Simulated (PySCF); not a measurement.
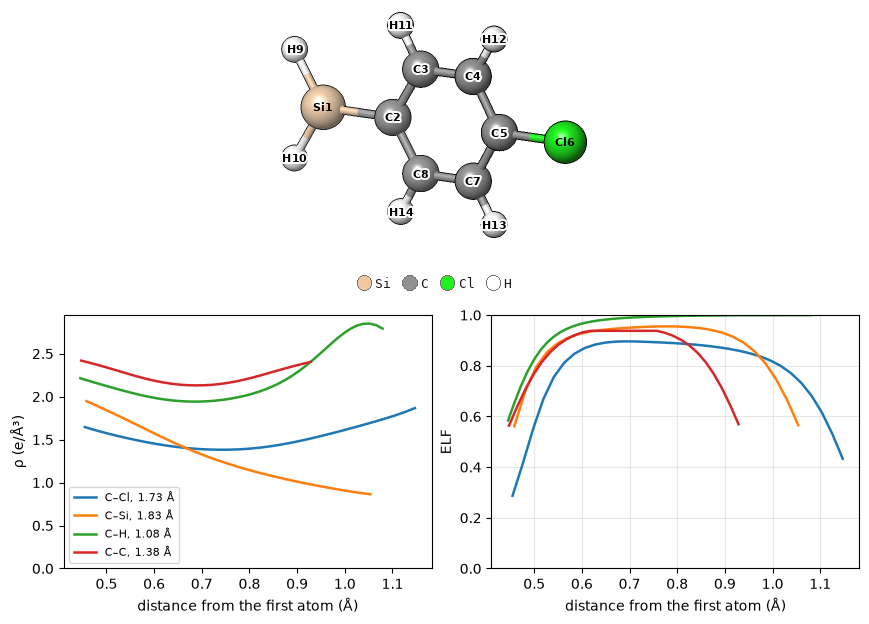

The picture shows: C6H6ClSi (SMILES [SiH2]c1ccc(Cl)cc1) (doublet). Electron density and ELF along straight lines between neighbouring atoms. The curves leave out the atomic cores. The structure is drawn too.

Geometry: GFN2-xTB.

Computed with UKS B3LYP, pcH-1 on C Cl H Si, non-relativistic, mean-field spin-orbit, GIAO (PySCF 2.14.0, density-fitted response routines).

Input

```
{"job": {"kind": "epr", "basis": "pcH-1"}, "charge": 0, "multiplicity": 2}
Si     2.667245     0.011628    -0.170566
C      0.838092     0.003698    -0.056517
C      0.107333     1.200370     0.067698
C     -1.265278     1.198966     0.161440
C     -1.952489    -0.008702     0.133242
Cl    -3.680166    -0.019080     0.245832
C     -1.264072    -1.210099     0.014683
C      0.108343    -1.199771    -0.078119
H      3.394530     1.263394    -0.172958
H      3.392738    -1.229220    -0.340388
H      0.636461     2.142348     0.090203
H     -1.811243     2.125205     0.256666
H     -1.809179    -2.141433    -0.003788
H      0.637007    -2.137775    -0.169595
```

Run with:

```sh
OMP_NUM_THREADS=1 python probes_run.py task.json out
```

**Compare the contacts.**

C–Cl (1.73 Å): the density is about 1.4 e/Å³ at the midpoint; the ELF peaks at about 0.90 between the atoms; a covalent bond.
C–Si (1.83 Å): ρ is about 0.99 e/Å³ halfway; the ELF peaks at about 0.95 between the atoms: a shared electron pair.
C–H (1.08 Å): ρ is about 2.1 e/Å³ halfway; the ELF climbs to about 1 towards the hydrogen, as it does in any bond to H; an ordinary covalent bond to hydrogen.
C–C (1.38 Å): ρ at the midpoint is about 2.1 e/Å³; the ELF peaks at about 0.95 between the atoms: localised, covalent bonding.

Cost: the PySCF run behind this (14 atoms in its input) took 44 s on one thread of AMD EPYC 9B45, with a peak memory of 0.97 GiB. The host was shared with other jobs, which can slow a run.
